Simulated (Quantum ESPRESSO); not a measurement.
# Thickness dependence of antimonene, part 2 of 6

Wanted: polarisability and band edges of antimonene, layer by layer.

Quantum ESPRESSO 7.5; plane-wave DFT, PBE, GBRV ultrasoft pseudopotentials.

So far. Step 2 (Relaxing cell and ions, 1 layer):  The last row is no step: it is a fresh SCF in the final cell with a new plane-wave basis, +1 meV from the row before.

## 3. Self-consistent run, 1 layer: no field

The zero-field run is the reference. tefield and dipfield are on already, so that all runs share k-points and boundary.

Level of this step: plane-wave DFT, PBE, GBRV ultrasoft pseudopotentials (Quantum ESPRESSO 7.5).

Contents of n1.f0.in:

```
&control
  prefix = 'n1.f0'
  outdir = './out'
  pseudo_dir = './pseudo'
  calculation = 'scf'
  tprnfor = .true.
  tefield = .true.
  dipfield = .true.
/
&system
  ibrav = 0
  nat = 2
  ntyp = 1
  ecutwfc = 40
  ecutrho = 200
  occupations = 'smearing'
  smearing = 'fd'
  degauss = 0.004
  edir = 3
  emaxpos = 0.97
  eopreg = 0.04
  eamp = 0.0
  nbnd = 19
/
&electrons
  conv_thr = 1e-09
  mixing_beta = 0.4
  electron_maxstep = 120
  mixing_mode = 'plain'
/
ATOMIC_SPECIES
  Sb  121.7600  sb_pbe_v1.4.uspp.F.UPF
CELL_PARAMETERS angstrom
  4.07442035000000 0.00000000000000 0.00000000000000
  -2.03721017500000 3.52855152900000 0.00000000000000
  0.00000000000000 0.00000000000000 18.65000000000000
ATOMIC_POSITIONS crystal
  Sb  0.666666666700 0.333333333300 0.455827906200
  Sb  0.333333333300 0.666666666700 0.544172093800
K_POINTS automatic
  6 6 1 0 0 0
```

Launch:

```bash
OMP_NUM_THREADS=1 mpirun -n 4 pw.x -nk 2 -in n1.f0.in > n1.f0.out
```

Output:

```text
[banner, memory and clock lines left out]
Program PWSCF v.7.5 starts
[citation notice left out]

[...]
bravais-lattice index     =            0
     lattice parameter (alat)  =       7.6995  a.u.
     unit-cell volume          =    1809.4131 (a.u.)^3
     number of atoms/cell      =            2
     number of atomic types    =            1
     number of electrons       =        30.00
     number of Kohn-Sham states=           19
     kinetic-energy cutoff     =      40.0000  Ry
     charge density cutoff     =     200.0000  Ry
     scf convergence threshold =      1.0E-09
     mixing beta               =       0.4000
     number of iterations used =            8  plain     mixing
     Exchange-correlation=  SLA  PW   PBX  PBC
                           (   1   4   3   4   0   0   0)

[...]
PseudoPot. # 1 for Sb read from file:
     ./pseudo/sb_pbe_v1.4.uspp.F.UPF
     Pseudo is Ultrasoft + core correction, Zval = 15.0
     Generated by new atomic code, or converted to UPF format
     Using radial grid of  891 points,  6 beta functions with:
                l(1) =   0
                l(2) =   0
                l(3) =   1
                l(4) =   1
                l(5) =   2
                l(6) =   2
     Q(r) pseudized with  8 coefficients,  rinner =    1.350   1.350   1.350
                                                       1.350   1.350

     atomic species   valence    mass     pseudopotential
     Sb               15.00   121.76000     Sb( 1.00)

     No symmetry found

[...]
number of k points=    20  Fermi-Dirac smearing, width (Ry)=  0.0040
[...]
Dense  grid:    86445 G-vectors     FFT dimensions: (  36,  36, 160)

     Smooth grid:    61821 G-vectors     FFT dimensions: (  32,  32, 144)

     Initial potential from superposition of free atoms

     starting charge      28.0000, renormalised to      30.0000

     negative rho (up, down):  6.459E-04 0.000E+00

     Adding external electric field

     Computed dipole along edir(3) :
        Dipole                0.0000 Ry au,          0.0000 Debye
        Dipole field          0.0000 Ry au,

        Potential amp.       -0.0000 Ry
        Total length         33.8337 bohr

     Starting wfcs are   18 randomized atomic wfcs +    1 random wfcs

     per-process dynamical memory:    38.4 Mb

     Self-consistent Calculation

     iteration #  1     ecut=    40.00 Ry     beta= 0.40
     Davidson diagonalization with overlap
     ethr =  1.00E-02,  avg # of iterations =  8.2

     negative rho (up, down):  5.559E-05 0.000E+00

     Adding external electric field

     Computed dipole along edir(3) :
        Dipole                0.0028 Ry au,          0.0071 Debye
        Dipole field          0.0000 Ry au,

        Potential amp.       -0.0013 Ry
        Total length         33.8337 bohr

     total energy              =    -369.58258655 Ry
     estimated scf accuracy    <       2.26093046 Ry

     iteration #  2     ecut=    40.00 Ry     beta= 0.40
[...]
negative rho (up, down):  2.327E-05 0.000E+00

[...]
Dipole               -0.0029 Ry au,         -0.0073 Debye
[...]
total energy              =    -369.86833236 Ry
     estimated scf accuracy    <       0.12196267 Ry

     iteration #  3     ecut=    40.00 Ry     beta= 0.40
[...]
negative rho (up, down):  1.185E-04 0.000E+00

[...]
Dipole                0.0108 Ry au,          0.0276 Debye
[...]
total energy              =    -369.88878262 Ry
     estimated scf accuracy    <       0.00728488 Ry

     iteration #  4     ecut=    40.00 Ry     beta= 0.40
[...]
negative rho (up, down):  2.004E-04 0.000E+00

[...]
Dipole               -0.0405 Ry au,         -0.1031 Debye
[...]
total energy              =    -369.88891584 Ry
     estimated scf accuracy    <       0.00151893 Ry

     iteration #  5     ecut=    40.00 Ry     beta= 0.40
[...]
negative rho (up, down):  2.595E-04 0.000E+00

[...]
Dipole                0.0007 Ry au,          0.0018 Debye
[...]
total energy              =    -369.88865701 Ry
     estimated scf accuracy    <       0.00469548 Ry

     iteration #  6     ecut=    40.00 Ry     beta= 0.40
[...]
negative rho (up, down):  2.690E-04 0.000E+00

[...]
Dipole                0.0000 Ry au,          0.0001 Debye
[...]
total energy              =    -369.88910527 Ry
     estimated scf accuracy    <       0.00001340 Ry

     iteration #  7     ecut=    40.00 Ry     beta= 0.40
[...]
negative rho (up, down):  2.812E-04 0.000E+00

[...]
Dipole               -0.0002 Ry au,         -0.0004 Debye
[...]
total energy              =    -369.88910846 Ry
     estimated scf accuracy    <       0.00000199 Ry

     iteration #  8     ecut=    40.00 Ry     beta= 0.40
[...]
negative rho (up, down):  2.888E-04 0.000E+00

[...]
Dipole               -0.0000 Ry au,         -0.0001 Debye
[...]
total energy              =    -369.88910864 Ry
     estimated scf accuracy    <       0.00000014 Ry

     iteration #  9     ecut=    40.00 Ry     beta= 0.40
[...]
negative rho (up, down):  2.937E-04 0.000E+00

[...]
Dipole                0.0000 Ry au,          0.0000 Debye
[...]
total energy              =    -369.88910869 Ry
     estimated scf accuracy    <       0.00000001 Ry

     iteration # 10     ecut=    40.00 Ry     beta= 0.40
[...]
negative rho (up, down):  2.969E-04 0.000E+00

[...]
Dipole                0.0000 Ry au,          0.0000 Debye
[...]
total energy              =    -369.88910870 Ry
     estimated scf accuracy    <          1.3E-09 Ry

     iteration # 11     ecut=    40.00 Ry     beta= 0.40
[...]
negative rho (up, down):  3.018E-04 0.000E+00

[...]
Dipole               -0.0000 Ry au,         -0.0001 Debye
[...]
End of self-consistent calculation

          k = 0.0000 0.0000 0.0000 (  7709 PWs)   bands (ev):

   -30.1523 -30.1523 -30.0763 -30.0763 -30.0373 -29.9664 -29.9664 -29.9324
   -29.8836 -29.8836 -12.9519  -7.9354  -2.2577  -1.4832  -1.4832   0.1655
     1.3094   1.3094   2.6837

          k = 0.0000 0.1925 0.0000 (  7731 PWs)   bands (ev):

   -30.1503 -30.1378 -30.0748 -30.0674 -30.0326 -29.9726 -29.9674 -29.9360
   -29.9004 -29.8845 -12.6494  -7.9338  -3.3435  -2.1471  -2.0529   0.2710
     1.7943   1.8328   3.0186

[...]
the Fermi energy is    -0.9140 ev

!    total energy              =    -369.88910873 Ry
     estimated scf accuracy    <          9.6E-11 Ry
     smearing contrib. (-TS)   =      -0.00000031 Ry
     internal energy E=F+TS    =    -369.88910842 Ry

     The total energy is F=E-TS. E is the sum of the following terms:
     one-electron contribution =   -1045.14752528 Ry
     hartree contribution      =     527.24548971 Ry
     xc contribution           =     -88.03390994 Ry
     ewald contribution        =     236.04683709 Ry
     electric field correction =       0.00000000 Ry

     convergence has been achieved in  11 iterations

     negative rho (up, down):  3.018E-04 0.000E+00

     Forces acting on atoms (cartesian axes, Ry/au):

     atom    1 type  1   force =    -0.00000045    0.00000092   -0.00126100
     atom    2 type  1   force =     0.00000045   -0.00000092    0.00126100

     Total force =     0.001783     Total SCF correction =     0.000074

[...]
```

Wall time 12 s (4 MPI ranks of Arm Neoverse V2, shared host); peak memory 0.33 GiB.

Read from the output:

```
free energy                          : -5032.5977 eV
Fermi energy                         : -0.914 eV
dipole along the normal              : -2.08e-5 e·Å
valence top, on the run's zero       : -1.483 eV
conduction bottom, on the run's zero : -0.2842 eV
gap by band count                    : 1.199 eV
```

The run needed 11 iterations to bring the estimated error under 1e-09 Ry; the largest force on any atom, held or free, is 0.03 eV/Å.

## 4. Electrostatic potential, 1 layer

The vacuum level is read from the electrostatic potential (plot_num = 11), averaged over planes.

Contents of n1.f0.pot.in:

```
&inputpp
  prefix = 'n1.f0'
  outdir = './out'
  filplot = 'n1.f0.pot.dat'
  plot_num = 11
/
```

Launch:

```bash
OMP_NUM_THREADS=1 mpirun -n 4 pp.x -in n1.f0.pot.in > n1.f0.pot.out
```

Output:

```text
[banner, memory and clock lines left out]
Program POST-PROC v.7.5 starts

          URL

     ./out/n1.f0.save/

     IMPORTANT: XC functional enforced from input :
     Exchange-correlation= PBE
                           (   1   4   3   4   0   0   0)
     Any further DFT definition will be discarded
     Please, verify this is what you really want

     negative rho (up, down):  3.018E-04 0.000E+00

     Adding external electric field

     Computed dipole along edir(3) :
        Dipole               -0.0000 Ry au,         -0.0001 Debye
        Dipole field         -0.0000 Ry au,

        Potential amp.        0.0000 Ry
        Total length         33.8337 bohr

     Calling punch_plot, plot_num =  11

     Adding external electric field

     Computed dipole along edir(3) :
        Dipole               -0.0000 Ry au,         -0.0001 Debye
        Dipole field         -0.0000 Ry au,

        Potential amp.        0.0000 Ry
        Total length         33.8337 bohr

     Writing data to file  n1.f0.pot.dat
     Message from routine chdens:
     namelist plot not found or invalid, exiting
```

Wall time 0.9 s (4 MPI ranks); peak memory 0.1 GiB.

Read from the output:

* slope of the potential above: 1.27e-4 eV/Å
* upper vacuum line continued to the top atoms, over the valence top: 4.712 eV
* slope of the potential below: -1.03e-4 eV/Å
* lower vacuum line continued to the bottom atoms, over the valence top: 4.712 eV
* vacuum level at the upper face over the valence top of the mesh: 4.713 eV
* vacuum level at the lower face over the valence top of the mesh: 4.712 eV

Electrostatic potential energy of an electron, with the sawtooth; zero at the highest filled level of the SCF mesh. The potential energy, planar mean by z:

```csv
z (Å),"potential energy, planar mean (eV)"
0,4.71
2,4.71
4,4.71
6,4.65
8,-5.37
10,-9.86
12,4.36
14,4.71
16,4.71
18,4.71
```

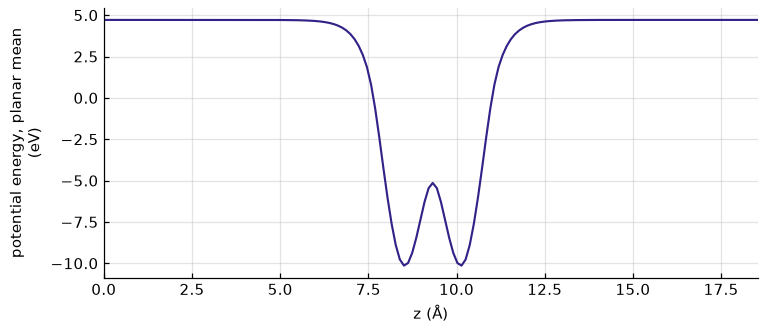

Potential energy, planar mean against z.

## 5. Self-consistent run, 1 layer: field 0.1 V/Å

eamp is the field in Hartree atomic units (1 a.u. = 51.42 V/Å). With dipfield on, it is the field in the vacuum beside an isolated sheet. The run starts from the density of the one before.

n1.f1.in, as its differences from the input of step 3:

```diff
@@ -1,3 +1,3 @@
 &control
-  prefix = 'n1.f0'
+  prefix = 'n1.f1'
   outdir = './out'
@@ -21,3 +21,3 @@
   eopreg = 0.04
-  eamp = 0.0
+  eamp = 0.00194469
   nbnd = 19
@@ -29,2 +29,3 @@
   mixing_mode = 'plain'
+  startingpot = 'file'
 /
```

Launch:

```bash
cp -r out/n1.f0.save out/n1.f1.save
OMP_NUM_THREADS=1 mpirun -n 4 pw.x -nk 2 -in n1.f1.in > n1.f1.out
```

Output:

```text
[banner, memory and clock lines left out]
Program PWSCF v.7.5 starts
[...]
number of electrons       =        30.00
     number of Kohn-Sham states=           19
     kinetic-energy cutoff     =      40.0000  Ry
     charge density cutoff     =     200.0000  Ry
[...]
number of k points=    20  Fermi-Dirac smearing, width (Ry)=  0.0040
[...]
Dense  grid:    86445 G-vectors     FFT dimensions: (  36,  36, 160)
[...]
The initial density is read from file :
[...]
negative rho (up, down):  3.018E-04 0.000E+00
[...]
Starting wfcs are   18 randomized atomic wfcs +    1 random wfcs
[...]
negative rho (up, down):  3.005E-04 0.000E+00
[...]
estimated scf accuracy    <       0.00792379 Ry
[...]
negative rho (up, down):  3.005E-04 0.000E+00
[...]
estimated scf accuracy    <       0.05368421 Ry
[...]
negative rho (up, down):  3.005E-04 0.000E+00
[...]
estimated scf accuracy    <       0.00000520 Ry
[...]
negative rho (up, down):  3.009E-04 0.000E+00
[...]
estimated scf accuracy    <       0.00000097 Ry
[...]
negative rho (up, down):  3.010E-04 0.000E+00
[...]
estimated scf accuracy    <       0.00000007 Ry
[...]
negative rho (up, down):  3.012E-04 0.000E+00
[...]
estimated scf accuracy    <       0.00000002 Ry
[...]
negative rho (up, down):  3.012E-04 0.000E+00
[...]
estimated scf accuracy    <          2.3E-09 Ry
[...]
negative rho (up, down):  3.012E-04 0.000E+00
[...]
Computed dipole along edir(3) :
        Dipole                0.0683 Ry au,          0.1736 Debye
        Dipole field          0.0005 Ry au,
        E field amplitude [Ha a.u.]:  1.9447E-03
        Potential amp.        0.0995 Ry
        Total length         33.8337 bohr
[...]
the Fermi energy is    -0.9008 ev
!    total energy              =    -369.88924159 Ry
     estimated scf accuracy    <          2.3E-10 Ry
     smearing contrib. (-TS)   =      -0.00000031 Ry
     internal energy E=F+TS    =    -369.88924128 Ry
[...]
one-electron contribution =   -1045.14556382 Ry
     hartree contribution      =     527.24358473 Ry
     xc contribution           =     -88.03386607 Ry
     ewald contribution        =     236.04683709 Ry
     electric field correction =      -0.00023320 Ry
     convergence has been achieved in   8 iterations
     negative rho (up, down):  3.012E-04 0.000E+00
[...]
Total force =     0.001758     Total SCF correction =     0.000173
[...]
```

Run time: 8.9 s. Hardware: 4 MPI ranks; peak memory 0.33 GiB; 35 s of CPU time.

Read from the output:

- free energy: -5032.5995 eV
- Fermi energy: -0.9008 eV
- dipole along the normal: 0.03614 e·Å
- valence top, on the run's zero: -1.470 eV
- conduction bottom, on the run's zero: -0.2711 eV

## 6. SCF with pw.x, 1 layer: field −0.1 V/Å

The field is reversed. With a mirror plane this checks symmetry and convergence alone; for a polar sheet it tests linearity.

n1.f2.in, as its differences from the input of step 5:

```diff
@@ -1,3 +1,3 @@
 &control
-  prefix = 'n1.f1'
+  prefix = 'n1.f2'
   outdir = './out'
@@ -21,3 +21,3 @@
   eopreg = 0.04
-  eamp = 0.00194469
+  eamp = -0.00194469
   nbnd = 19
```

Launch:

```bash
cp -r out/n1.f0.save out/n1.f2.save
OMP_NUM_THREADS=1 mpirun -n 4 pw.x -nk 2 -in n1.f2.in > n1.f2.out
```

Output:

```text
[banner, memory and clock lines left out]
Program PWSCF v.7.5 starts
[citation notice left out]

[...]
bravais-lattice index     =            0
     lattice parameter (alat)  =       7.6995  a.u.
     unit-cell volume          =    1809.4131 (a.u.)^3
     number of atoms/cell      =            2
     number of atomic types    =            1
     number of electrons       =        30.00
     number of Kohn-Sham states=           19
     kinetic-energy cutoff     =      40.0000  Ry
     charge density cutoff     =     200.0000  Ry
     scf convergence threshold =      1.0E-09
     mixing beta               =       0.4000
     number of iterations used =            8  plain     mixing
     Exchange-correlation=  SLA  PW   PBX  PBC
                           (   1   4   3   4   0   0   0)

[...]
PseudoPot. # 1 for Sb read from file:
     ./pseudo/sb_pbe_v1.4.uspp.F.UPF
     Pseudo is Ultrasoft + core correction, Zval = 15.0
     Generated by new atomic code, or converted to UPF format
     Using radial grid of  891 points,  6 beta functions with:
                l(1) =   0
                l(2) =   0
                l(3) =   1
                l(4) =   1
                l(5) =   2
                l(6) =   2
     Q(r) pseudized with  8 coefficients,  rinner =    1.350   1.350   1.350
                                                       1.350   1.350

     atomic species   valence    mass     pseudopotential
     Sb               15.00   121.76000     Sb( 1.00)

     No symmetry found

[...]
number of k points=    20  Fermi-Dirac smearing, width (Ry)=  0.0040
[...]
Dense  grid:    86445 G-vectors     FFT dimensions: (  36,  36, 160)

     Smooth grid:    61821 G-vectors     FFT dimensions: (  32,  32, 144)

     The initial density is read from file :
     ./out/n1.f2.save/charge-density

     negative rho (up, down):  3.018E-04 0.000E+00

     Adding external electric field

     Computed dipole along edir(3) :
        Dipole               -0.0000 Ry au,         -0.0001 Debye
        Dipole field         -0.0000 Ry au,

        E field amplitude [Ha a.u.]: -1.9447E-03
        Potential amp.       -0.1316 Ry
        Total length         33.8337 bohr

     Starting wfcs are   18 randomized atomic wfcs +    1 random wfcs

     per-process dynamical memory:    38.4 Mb

     Self-consistent Calculation

     iteration #  1     ecut=    40.00 Ry     beta= 0.40
     Davidson diagonalization with overlap
     ethr =  1.00E-05,  avg # of iterations = 12.9

     negative rho (up, down):  3.005E-04 0.000E+00

     Adding external electric field

     Computed dipole along edir(3) :
        Dipole               -0.2005 Ry au,         -0.5096 Debye
        Dipole field         -0.0014 Ry au,

        E field amplitude [Ha a.u.]: -1.9447E-03
        Potential amp.       -0.0374 Ry
        Total length         33.8337 bohr

     total energy              =    -369.88528363 Ry
     estimated scf accuracy    <       0.00791288 Ry

     iteration #  2     ecut=    40.00 Ry     beta= 0.40
[...]
negative rho (up, down):  3.004E-04 0.000E+00

[...]
Dipole               -0.0633 Ry au,         -0.1609 Debye
[...]
E field amplitude [Ha a.u.]: -1.9447E-03
[...]
total energy              =    -369.88423885 Ry
     estimated scf accuracy    <       0.05365363 Ry

     iteration #  3     ecut=    40.00 Ry     beta= 0.40
[...]
negative rho (up, down):  3.007E-04 0.000E+00

[...]
Dipole               -0.0657 Ry au,         -0.1670 Debye
[...]
E field amplitude [Ha a.u.]: -1.9447E-03
[...]
total energy              =    -369.88923665 Ry
     estimated scf accuracy    <       0.00000516 Ry

     iteration #  4     ecut=    40.00 Ry     beta= 0.40
[...]
negative rho (up, down):  3.010E-04 0.000E+00

[...]
Dipole               -0.0679 Ry au,         -0.1726 Debye
[...]
E field amplitude [Ha a.u.]: -1.9447E-03
[...]
total energy              =    -369.88924146 Ry
     estimated scf accuracy    <       0.00000088 Ry

     iteration #  5     ecut=    40.00 Ry     beta= 0.40
[...]
negative rho (up, down):  3.011E-04 0.000E+00

[...]
Dipole               -0.0681 Ry au,         -0.1731 Debye
[...]
E field amplitude [Ha a.u.]: -1.9447E-03
[...]
total energy              =    -369.88924159 Ry
     estimated scf accuracy    <       0.00000007 Ry

     iteration #  6     ecut=    40.00 Ry     beta= 0.40
[...]
negative rho (up, down):  3.012E-04 0.000E+00

[...]
Dipole               -0.0683 Ry au,         -0.1736 Debye
[...]
E field amplitude [Ha a.u.]: -1.9447E-03
[...]
total energy              =    -369.88924159 Ry
     estimated scf accuracy    <       0.00000002 Ry

     iteration #  7     ecut=    40.00 Ry     beta= 0.40
[...]
negative rho (up, down):  3.012E-04 0.000E+00

[...]
Dipole               -0.0683 Ry au,         -0.1737 Debye
[...]
E field amplitude [Ha a.u.]: -1.9447E-03
[...]
total energy              =    -369.88924159 Ry
     estimated scf accuracy    <          2.2E-09 Ry

     iteration #  8     ecut=    40.00 Ry     beta= 0.40
[...]
negative rho (up, down):  3.012E-04 0.000E+00

[...]
Dipole               -0.0683 Ry au,         -0.1736 Debye
[...]
E field amplitude [Ha a.u.]: -1.9447E-03
[...]
End of self-consistent calculation

          k = 0.0000 0.0000 0.0000 (  7709 PWs)   bands (ev):

   -30.1673 -30.1673 -30.0913 -30.0913 -30.0524 -29.9814 -29.9814 -29.9474
   -29.8986 -29.8986 -12.9668  -7.9503  -2.2729  -1.4981  -1.4981   0.1502
     1.2944   1.2944   2.4518

          k = 0.0000 0.1925 0.0000 (  7731 PWs)   bands (ev):

   -30.1653 -30.1528 -30.0898 -30.0824 -30.0476 -29.9876 -29.9824 -29.9510
   -29.9154 -29.8995 -12.6643  -7.9488  -3.3585  -2.1622  -2.0679   0.2558
     1.7794   1.8140   2.8175

[...]
the Fermi energy is    -0.9290 ev

!    total energy              =    -369.88924159 Ry
     estimated scf accuracy    <          2.0E-10 Ry
     smearing contrib. (-TS)   =      -0.00000031 Ry
     internal energy E=F+TS    =    -369.88924128 Ry

     The total energy is F=E-TS. E is the sum of the following terms:
     one-electron contribution =   -1045.14557222 Ry
     hartree contribution      =     527.24359369 Ry
     xc contribution           =     -88.03386662 Ry
     ewald contribution        =     236.04683709 Ry
     electric field correction =      -0.00023322 Ry

     convergence has been achieved in   8 iterations

     negative rho (up, down):  3.012E-04 0.000E+00

     Forces acting on atoms (cartesian axes, Ry/au):

     atom    1 type  1   force =     0.00000001   -0.00000000   -0.00124320
     atom    2 type  1   force =    -0.00000001    0.00000000    0.00124320

     Total force =     0.001758     Total SCF correction =     0.000162

[...]
```

The job ended after 8.9 s (4 MPI ranks; peak memory 0.33 GiB).

This step gave:

* Fermi energy: -0.929 eV
* dipole along the normal: -0.03614 e·Å
* valence top, on the run's zero: -1.498 eV
* conduction bottom, on the run's zero: -0.2993 eV

(Continued in part 3 of 6.)

[Logs are printed without paths, hosts, clocks, repeated set-up lines and the standing remarks that a program may print on its own settings, such as how far it seeks lower states.]

[Hosts, paths, dates, database ids (printed as entryN), source tags and the programs' standing remarks are cut or masked in the printed files.]

[Maps of the electrostatic potential energy from the unnamed code leave out the sawtooth potential of an applied field or a dipole correction, so their vacuum need not be flat; planar profiles and work functions include it.]
